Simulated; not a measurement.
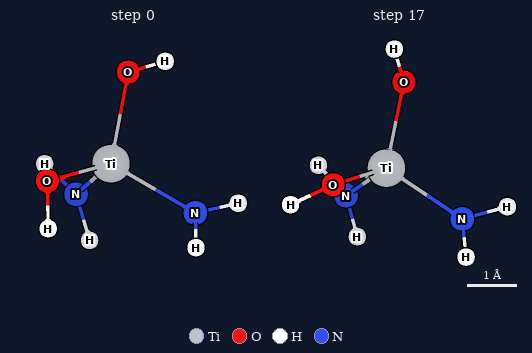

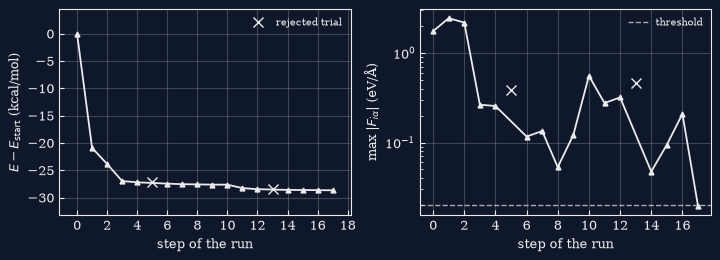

First and last geometry of a relaxation of TiN₂H₆O₂, with the history of the run. Style: ball-and-stick. Shown from a free direction.

The run prepares the start of a later molecular dynamics calculation, from a guessed geometry.

All numbers below come from RKS PBE-D4/def2-SVP.

Input file:
```yaml
crystal:
  periodic: [false, false, false]
  atoms:
    - { symbol: Ti, position_ang: [0.0, 0.0, 0.0] }
    - { symbol: O, position_ang: [0.0, 0.0, 1.92] }
    - { symbol: H, position_ang: [-0.9095, -0.2814, 2.2571] }
    - { symbol: O, position_ang: [1.8106, 0.0, -0.6394] }
    - { symbol: H, position_ang: [2.1269, -0.9521, -0.756] }
    - { symbol: "N", position_ang: [-0.9703, 1.681, -0.686] }
    - { symbol: H, position_ang: [-1.9904, 1.6258, -0.9687] }
    - { symbol: H, position_ang: [-0.4498, 2.6017, -0.7565] }
    - { symbol: "N", position_ang: [-0.9703, -1.681, -0.686] }
    - { symbol: H, position_ang: [-1.5052, -2.2973, -0.0095] }
    - { symbol: H, position_ang: [-0.9349, -1.9302, -1.7156] }
basis:
  gaussian: { orbitals: def2-SVP }
hamiltonian:
  xc: pbe
  dispersion: d4
relax:
  f_tol: 0.02
  max_steps: 40
```

Run as
```bash
dft run input.yaml --threads 2 --pin off --max-ram 3072MiB --backend cpu --events-out ev --progress --plain --runs-dir out
```

> Read the history and describe the run.

It converged. H5 moves most after the best rigid fit: 0.80 Å. Largest moves by element: H 0.80 Å, O 0.42 Å, N 0.27 Å, Ti 0.22 Å. Near-neighbour distances that change, for instance: Ti1–N6 2.059 → 1.894 Å, Ti1–O2 1.920 → 1.813 Å, Ti1–O4 1.920 → 1.816 Å, O2–H3 1.010 → 0.973 Å. Among the angles between lasting bonds that change: Ti1–O4–H5 109.5° → 125.5°, Ti1–O2–H3 109.5° → 124.6°, H10–N9–H11 120.0° → 109.5°. Among other motions, groups turn about Ti1–O4 by about 80°, Ti1–O2 by about 75°. After 15 accepted moves (17 points after the start) the energy has fallen by 28.6 kcal/mol. The largest force component goes from 1.8 to 0.02 eV/Å. The line search rejected the trial steps at points 5, 13 of the run, counted from 0. The run took 79 s on 2 threads of Arm Neoverse V1, on a shared host, peak memory 0.17 GiB.
